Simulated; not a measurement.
# States layer by layer in Te/W(110)

The density of states of Te/W(110), projected onto the atoms of each layer (r²SCAN, 6 × 6 k-points in the plane). Symbols along the top name the layers, the dashed line is the Fermi level. The brightest or darkest 1 % of values share one colour.

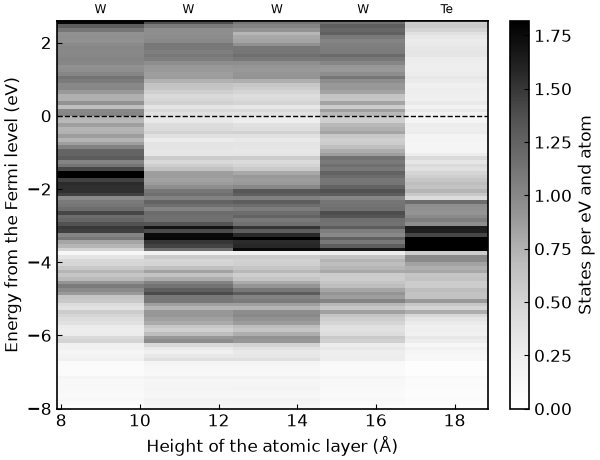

The filled Te states in this window gather around −3.3 eV: 46 % of them lie within 0.75 eV of it. Within 1 eV of the Fermi level the W layer at 9.0 Å has the most states, 0.88 per eV and atom, and the Te layer at 17.8 Å (one atom a cell, where full layers have four) the fewest, 0.22. There is one Te atom to 28.2 Å² of surface. Te sits on the upper face alone. The lower face is bare. Only some of the empty bands were computed, so the map stops below the last of them and may lack states near its top. Spin–orbit coupling is left out.

Measured cost: 13 min on 4 threads of Arm Neoverse V1, shared host (relaxation of atoms and DOS, r2SCAN, TeW16, 17 atoms, k-mesh 6×6×1, cutoff 500 eV).
